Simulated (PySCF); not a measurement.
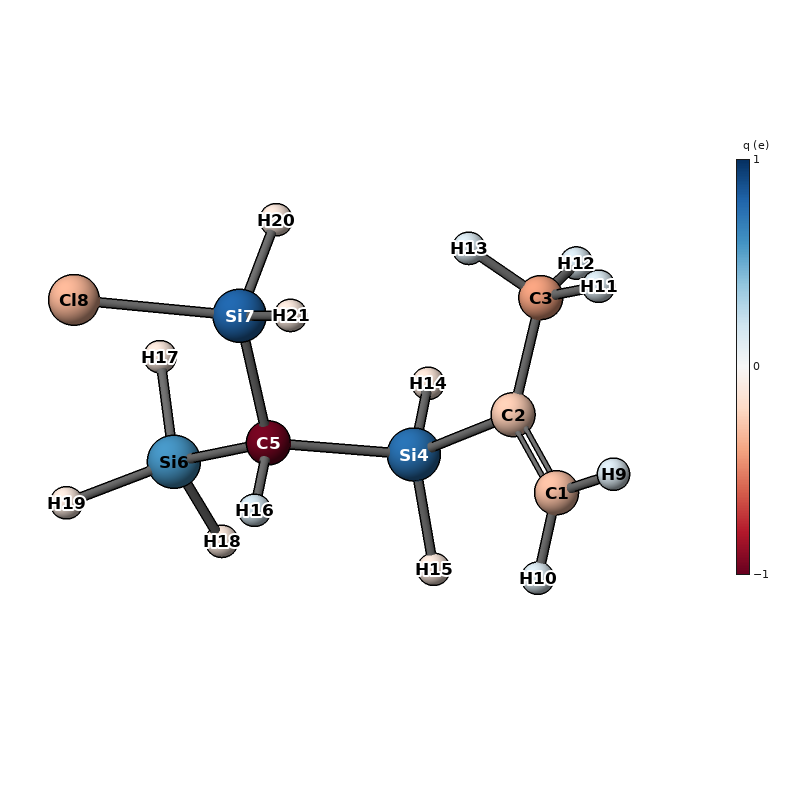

Atoms are coloured by their IAO charges. Computed geometry: PBE0-D3(BJ)/def2-SVP optimisation. No frequency run is at hand to confirm it as a minimum. Method: PBE0/pcSseg-1 in tetrahydrofuran (IEF-PCM) (PySCF 2.14.0).

Give the IAO charges atom by atom.

```csv
atom,value (e)
C1,−0.30
C2,−0.25
C3,−0.41
Si4,0.75
C5,−0.95
Si6,0.59
Si7,0.79
Cl8,−0.34
H9,0.15
H10,0.15
H11,0.15
H12,0.15
H13,0.14
H14,−0.13
H15,−0.11
H16,0.19
H17,−0.11
H18,−0.11
H19,−0.10
H20,−0.12
H21,−0.11
```

The PBE0/pcSseg-1 NMR shielding run behind this (21 atoms in its input) needed 72 s of wall time on one thread (processor not recorded).
